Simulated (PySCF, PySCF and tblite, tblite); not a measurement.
# C5H11GeNO2: telling isomers apart by computed NMR, part 3 of 3

PySCF and tblite. Atoms count from 0. Earlier steps stand in the parts before.

## 10. Shieldings, isomer B, conformer 1: BP86/6-31G*

The job: settings as JSON, then the geometry in Å.

```
{"job": {"xc": "BP86", "basis": "6-31G*", "scf": {"damp": 0.3}, "kind": "nmr", "pop": false}, "charge": 0, "multiplicity": 1}
C      3.178558     1.073358     0.284614
C      1.735905     0.697284     0.084157
O      0.944828     1.342637    -0.549601
O      1.444607    -0.466375     0.688143
C      0.098901    -0.851950     0.651002
C     -0.131822    -2.161114    -0.046735
N     -0.724777    -0.049985     1.154418
C     -2.132685    -0.179880     0.922463
Ge    -2.290601     1.138099    -0.544103
H      3.436692     1.904348    -0.366867
H      3.317635     1.365566     1.324616
H      3.815772     0.215407     0.080694
H     -0.601394    -1.983284    -1.018179
H     -0.787627    -2.801568     0.541830
H      0.818837    -2.665659    -0.204196
H     -2.676284     0.170196     1.808177
H     -2.467649    -1.198578     0.692674
H     -1.678193     2.418391    -0.115284
H     -3.718361     1.401982    -0.905760
H     -1.587492     0.641802    -1.754774
```

The log of the run:

```text
damping 0.30 in the first 6 cycles
final grid: 161584 points
cycle   1  E = -2479.0387681776  dE =  6.270e-01  |g| = 1.175e+00  |ddm| = 4.341e+00
cycle   2  E = -2478.8473010885  dE =  1.915e-01  |g| = 1.507e+00  |ddm| = 2.042e+00
cycle   3  E = -2478.5091009322  dE =  3.382e-01  |g| = 1.921e+00  |ddm| = 2.582e+00
cycle   4  E = -2476.5486181183  dE =  1.960e+00  |g| = 3.497e+00  |ddm| = 4.779e+00
cycle   5  E = -2470.5977494862  dE =  5.951e+00  |g| = 5.498e+00  |ddm| = 8.867e+00
cycle   6  E = -2370.2237023771  dE =  1.004e+02  |g| = 1.555e+01  |ddm| = 3.074e+01
cycle   7  E = -2288.7343073703  dE =  8.149e+01  |g| = 1.615e+01  |ddm| = 4.406e+01
cycle   8  E = -2305.6396332066  dE = -1.691e+01  |g| = 1.469e+01  |ddm| = 5.804e+01
cycle   9  E = -2362.4912940844  dE = -5.685e+01  |g| = 1.471e+01  |ddm| = 5.768e+01
cycle  10  E = -2475.2561121859  dE = -1.128e+02  |g| = 5.319e+00  |ddm| = 2.952e+01
cycle  11  E = -2404.5916365912  dE =  7.066e+01  |g| = 9.543e+00  |ddm| = 2.556e+01
cycle  12  E = -2478.9418892300  dE = -7.435e+01  |g| = 1.224e+00  |ddm| = 2.644e+01
cycle  13  E = -2478.6553722238  dE =  2.865e-01  |g| = 1.720e+00  |ddm| = 3.067e+00
cycle  14  E = -2479.2753761201  dE = -6.200e-01  |g| = 3.232e-01  |ddm| = 1.963e+00
cycle  15  E = -2479.2908771339  dE = -1.550e-02  |g| = 1.920e-01  |ddm| = 4.579e-01
cycle  16  E = -2479.2980565283  dE = -7.179e-03  |g| = 7.123e-02  |ddm| = 2.082e-01
cycle  17  E = -2479.2990690030  dE = -1.012e-03  |g| = 2.719e-02  |ddm| = 8.211e-02
cycle  18  E = -2479.2992163836  dE = -1.474e-04  |g| = 5.371e-03  |ddm| = 2.736e-02
cycle  19  E = -2479.2992222917  dE = -5.908e-06  |g| = 2.096e-03  |ddm| = 6.955e-03
cycle  20  E = -2479.2992232434  dE = -9.518e-07  |g| = 3.461e-04  |ddm| = 2.056e-03
cycle  21  E = -2479.2992232807  dE = -3.726e-08  |g| = 1.322e-04  |ddm| = 4.420e-04
cycle  22  E = -2479.2992232841  dE = -3.374e-09  |g| = 6.000e-05  |ddm| = 1.554e-04
cycle  23  E = -2479.2992232849  dE = -8.431e-10  |g| = 1.718e-05  |ddm| = 7.538e-05
converged SCF energy = -2479.2992232849

GIAO shielding tensors (ppm)
atom      isotropic    diamagn.    paramagn.     s11        s22        s33       span
  0 C      171.020     254.291     -83.271    149.438    166.366    197.255     47.816
  1 C       36.910     249.484    -212.574    -53.917     80.149     84.498    138.415
  2 O      -64.836     402.588    -467.423   -336.047   -141.720    283.261    619.308
  3 O       54.156     403.942    -349.785    -77.922    108.115    132.277    210.199
  4 C       50.008     254.070    -204.063    -44.154     84.801    109.376    153.530
  5 C      176.960     256.724     -79.765    165.114    172.803    192.962     27.848
  6 N      -24.062     326.620    -350.682   -292.610    -20.638    241.061    533.671
  7 C      147.414     249.255    -101.841    125.492    143.504    173.245     47.753
  8 Ge    1672.147    2760.404   -1088.257   1591.594   1683.881   1740.967    149.373
  9 H       30.571      28.931       1.640     26.810     29.616     35.288      8.478
 10 H       30.176      29.474       0.701     27.192     29.114     34.221      7.029
 11 H       30.402      30.008       0.394     26.613     30.073     34.522      7.909
 12 H       30.266      33.195      -2.929     26.475     30.450     33.874      7.399
 13 H       30.312      31.164      -0.851     26.111     29.445     35.381      9.270
 14 H       30.676      31.873      -1.198     26.385     30.393     35.250      8.865
 15 H       28.458      29.703      -1.245     25.354     26.145     33.874      8.520
 16 H       28.681      31.507      -2.827     25.063     28.401     32.578      7.515
 17 H       28.374      31.143      -2.769     21.707     24.200     39.216     17.509
 18 H       28.362      29.143      -0.780     21.418     22.669     41.000     19.583
 19 H       28.777      32.255      -3.478     22.251     25.055     39.025     16.774
```

Run time: 77 s. Hardware: 1 thread of Arm Neoverse V1, shared host.

In short: HOMO -5.53 eV, LUMO -1.14 eV; dipole 2.51 D.

## 11. Boltzmann average, isomer B: properties at BP86/6-31G*

The job: settings as JSON, then the geometry in Å.

```
{"job": {"study": "conf", "smiles": "CC(=O)O/C(C)=N/[CH2][GeH3]", "search": {"seed": 6702, "n_embed": 150, "ff_keep": 22, "window": 2.5, "nmax": 6, "temps": [250, 298.15, 350], "t_ref": 298.15, "order": 0.0005}, "level": {"nmr": {"xc": "BP86", "basis": "6-31G*", "scf": {"damp": 0.3}}, "alter": {"geometry": "GFN1-xTB"}, "change": "BP86/6-31G*; damp 0.3; GFN1-xTB geometries"}, "kind": "conf"}, "charge": 0, "multiplicity": 1}
C      3.178558     1.073358     0.284614
C      1.735905     0.697284     0.084157
O      0.944828     1.342637    -0.549601
O      1.444607    -0.466375     0.688143
C      0.098901    -0.851950     0.651002
C     -0.131822    -2.161114    -0.046735
N     -0.724777    -0.049985     1.154418
C     -2.132685    -0.179880     0.922463
Ge    -2.290601     1.138099    -0.544103
H      3.436692     1.904348    -0.366867
H      3.317635     1.365566     1.324616
H      3.815772     0.215407     0.080694
H     -0.601394    -1.983284    -1.018179
H     -0.787627    -2.801568     0.541830
H      0.818837    -2.665659    -0.204196
H     -2.676284     0.170196     1.808177
H     -2.467649    -1.198578     0.692674
H     -1.678193     2.418391    -0.115284
H     -3.718361     1.401982    -0.905760
H     -1.587492     0.641802    -1.754774
```

The log of the run:

```text
conformer  sym    E(xTB)   E(DFT)   G(298.15 K)  weight  dipole/D
    1     C1      0.000    0.000    0.000   1.0000    2.510

mean shielding (ppm) by class
class atoms           250 K   298.15 K      350 K
  0 C  0             171.02     171.02     171.02
  1 C  1              36.91      36.91      36.91
  2 O  2            -64.836    -64.836    -64.836
  3 O  3             54.157     54.157     54.157
  4 C  4             50.008     50.008     50.008
  5 C  5             176.96     176.96     176.96
  6 N  6            -24.062    -24.062    -24.062
  7 C  7            147.414    147.414    147.414
  8 Ge 8           1672.147   1672.147   1672.147
  9 H  9,10,11       30.383     30.383     30.383
 10 H  12,13,14      30.418     30.418     30.418
 11 H  15,16         28.569     28.569     28.569
 12 H  17,18,19      28.505     28.505     28.505
```

Wall time 77 s (1 thread of Arm Neoverse V1, shared host). This counts the runs that the step sums up.

Against the first level, at 298 K (shieldings, ppm; largest changes first):

| atoms | wB97X-D/6-31G* | BP86/6-31G* | change |
| --- | --- | --- | --- |
| Ge8 | 1709 | 1672 | -37 |
| O3 | 76.4 | 54.2 | -22.3 |
| C7 | 157.2 | 147.4 | -9.8 |
| C5 | 181.6 | 177.0 | -4.7 |
| C4 | 54.7 | 50.0 | -4.7 |
| N6 | -28.6 | -24.1 | +4.6 |
| C0 | 174.5 | 171.0 | -3.5 |
| O2 | -67.6 | -64.8 | +2.7 |
| C1 | 35.7 | 36.9 | +1.2 |
| H15, H16 | 28.97 | 28.57 | -0.40 |

Weights: from PBE0/def2-SVP energies 1: 100 %; from BP86/6-31G* energies 1: 100 % (with a dispersion term where the level has one and the same thermal terms, so they don't follow from the SCF energies alone). Times: 69 s and 77 s.

## 12. Which isomer fits the signals?

The job: settings as JSON, then the geometry in Å.

```
{"job": {"study": "set", "relation": "E/Z isomers", "members": [{"smiles": "[CH3:1][C:2](=[O:3])[O:4]/[C:5]([CH3:6])=[N:7]\\[CH2:8][GeH3:9]"}, {"smiles": "[CH3:1][C:2](=[O:3])[O:4]/[C:5]([CH3:6])=[N:7]/[CH2:8][GeH3:9]"}], "charge": 0, "search": {"seed": 6702, "n_embed": 150, "ff_keep": 22, "window": 2.5, "nmax": 6, "temps": [250, 298.15, 350], "t_ref": 298.15, "order": 0.0005}, "level": {"nmr": {"xc": "wB97X-D", "basis": "6-31G*"}, "sp": {"xc": "PBE0", "basis": "def2-SVP"}}, "dp4": {"C": [1.5, 10], "H": [0.15, 10]}, "second_levels": [{"nmr": {"xc": "BP86", "basis": "6-31G*", "scf": {"damp": 0.3}}, "wide": true, "alter": {"geometry": "GFN1-xTB"}, "change": "BP86/6-31G*; damp 0.3; GFN1-xTB geometries"}], "kind": "set"}, "charge": 0, "multiplicity": 1}
C     -1.439360    -0.854707     2.058346
C     -1.513658    -0.756769     0.560514
O     -2.411845    -1.171907    -0.115270
O     -0.402817    -0.164460     0.076807
C     -0.205326     0.189820    -1.267319
C     -1.388393     0.497936    -2.113094
N      0.957998     0.304591    -1.704275
C      2.105189     0.026000    -0.902235
Ge     2.063230     0.718573     0.963627
H     -1.111936     0.093315     2.477709
H     -2.411479    -1.136400     2.451635
H     -0.707765    -1.614857     2.326201
H     -2.041830     1.203753    -1.602526
H     -1.963017    -0.405848    -2.308495
H     -1.039409     0.922378    -3.048942
H      2.964969     0.443600    -1.432768
H      2.255520    -1.058141    -0.855319
H      1.661683    -0.303959     1.981079
H      1.172990     1.910911     1.117221
H      3.450107     1.166849     1.334069
```

The log of the run:

```text
isomer  G rel   conformers  SMILES
A     0.000      1   CC(=O)O/C(C)=N\[CH2][GeH3]
B     3.733      1   CC(=O)O/C(C)=N/[CH2][GeH3]

signals of isomer B at the second level: probabilities [0.0, 1.0]
```

The 2 candidates (E/Z isomers), with energies and dipoles from their ensembles above, at 298 K; shieldings at wB97X-D/6-31G*:

| isomer | SMILES | conformers | ΔE | ΔG | μ rms (D) |
| --- | --- | --- | --- | --- | --- |
| A | CC(=O)O/C(C)=N\[CH2][GeH3] | 1 | 0.00 | 0.00 | 1.48 |
| B | CC(=O)O/C(C)=N/[CH2][GeH3] | 1 | 3.97 | 3.73 | 2.51 |

Energies in kcal/mol.

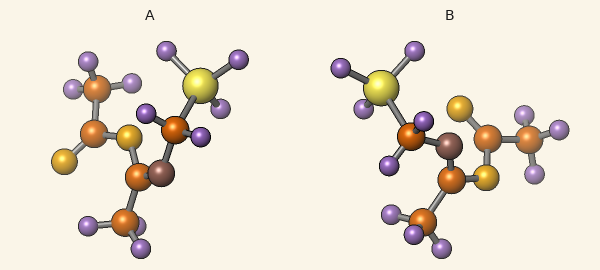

The leading conformer of each candidate.

The signals of isomer B, computed at a second level (BP86/6-31G* on GFN1-xTB geometries), stand in for a spectrum. The test takes 5 C values, 4 H values (hydrogens on carbon alone). Each candidate's shieldings are matched to them by assigned atoms (like hydrogens of one group may swap) by a straight-line fit, or by a shift alone where signals are few or close (slope 1; a small slope inflates the errors), and the errors are weighed by Student-t tails (C: width 1.5 ppm, H: width 0.15 ppm).

| candidate | C slope | C mean error | C largest | H slope | H mean error | H largest | P(C) | P(H) | P(all) |
| --- | --- | --- | --- | --- | --- | --- | --- | --- | --- |
| A | 1.01 | 5.4 | 13.6 | 0.55 | 0.11 | 0.21 | 0.0 | 5.4 | 0.0 |
| B | 1.03 | 2.7 | 4.4 | 0.90 | 0.02 | 0.04 | 100.0 | 94.6 | 100.0 |

Errors in ppm, probabilities in per cent.

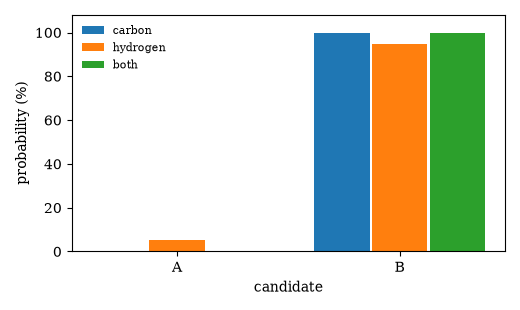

Probabilities for the signals of isomer B.

## 13. What came out

This closing draws on all 3 parts.

```
                                         quantity                                                 value
                             conformers, isomer A  1; the first in weight is no. 1 (C1), 100 % at 298 K
                root-mean-square dipole, isomer A                                                1.48 D
   averaged 13C shifts, isomer A (wB97X-D/6-31G*)                    158.8, 143.5, 31.5, 23.9, 23.8 ppm
    averaged 1H shifts, isomer A (wB97X-D/6-31G*)                            3.81, 3.24, 2.34, 2.12 ppm
                             conformers, isomer B  1; the first in weight is no. 1 (C1), 100 % at 298 K
                root-mean-square dipole, isomer B                                                2.51 D
   averaged 13C shifts, isomer B (wB97X-D/6-31G*)                    161.1, 142.2, 39.6, 22.4, 15.2 ppm
    averaged 1H shifts, isomer B (wB97X-D/6-31G*)                            3.85, 3.55, 1.96, 1.85 ppm
                            lowest in free energy                                              isomer A
signals of B (BP86/6-31G* on GFN1-xTB geometries)                                     best fit B, 100 %
```

The search found one conformer for isomer A in the window, so the averages are its own values. Spin-orbit coupling is left out, which matters at and beside the heavy atoms. The search found one conformer for isomer B in the window, so the averages are its own values. Going from wB97X-D/6-31G* to BP86/6-31G* moves Ge8 of isomer B most, by 37 ppm of raw shielding (the geometries differ too). The test names the right isomer, B, with 100 %. The stand-in spectrum is computed, so it shares conformers and some errors with the candidates; a measured one would test harder.
